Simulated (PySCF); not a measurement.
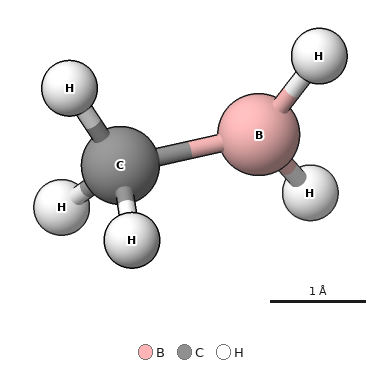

Fig. 1: The structure as given in the input (ball-and-stick view, seen at a tilt).

## Run report: CH5B, single-point calculation

CH5B, computed with RHF-MP2, frozen core/def2-QZVPP, density fitting (PySCF 2.14.0).

The geometry comes from this level: PBE0-D4/def2-TZVP.

### Input file
```python
import json, numpy as np
from pyscf import gto, scf, dft, mp, cc
EV, BOHR = 27.211386245988, 0.529177210903
mol = gto.M(atom="""
B 0.666256 0.740332 -0.079490
C -0.873730 0.747363 -0.238442
H 1.176914 0.966867 0.981023
H 1.382455 0.574506 -1.026313
H -1.256668 0.172631 -1.083602
H -1.435665 0.513405 0.667516
H -1.101508 1.804236 -0.467275
""", basis="def2-qzvpp", charge=0, spin=0, max_memory=8670, verbose=0)
def mean_field(mol, dm=None):
    mf = scf.RHF(mol).density_fit()
    mf.conv_tol = 1e-9
    mf.kernel(dm0=dm)
    if not mf.converged: mf = mf.newton().run(mf.mo_coeff, mf.mo_occ)
    assert mf.converged
    return mf
def d4(mol):
    return 0.0, np.zeros((7, 3))
def energy_and_gradient(mol, dm=None):
    mf = mean_field(mol, dm); e, g = d4(mol)
    return mf, (mf.e_tot + e) * EV, (mf.nuc_grad_method().kernel()[:7] + g) * EV / BOHR
out = {}
mf = mean_field(mol); frozen = 2
print(f"Hartree-Fock energy {mf.e_tot * EV:.6f} eV")
m2 = mp.MP2(mf, frozen=frozen or None).run()
out.update(reference=mf.e_tot * EV, same_spin=m2.e_corr_ss * EV, opposite_spin=m2.e_corr_os * EV, energy=m2.e_tot * EV, converged=True, frozen=frozen)
print(f"MP2 correlation {m2.e_corr * EV:.6f} eV")
out['s2'] = mf.spin_square()[0]; out['nelec'] = mol.nelec
print(f"Total energy {out['energy']:.6f} eV, <S^2> {out['s2']:.4f}")
json.dump(out, open("out.json", "w"), default=float)
```

Command:
```bash
OMP_NUM_THREADS=4 python run.py
```

### What the program printed
```
Hartree-Fock energy -1781.563177 eV
MP2 correlation -8.237477 eV
Total energy -1789.800655 eV, <S^2> 0.0000
```

### Summary

```tsv
quantity	value
outcome	converged
total energy	−1789.8007 eV
mean-field energy	−1781.5632 eV
hardware	4 threads of AMD EPYC, 31 GiB of memory available, shared host
wall time	1.4 s (CPU time 2.8 s)
peak memory	0.23 GiB
```
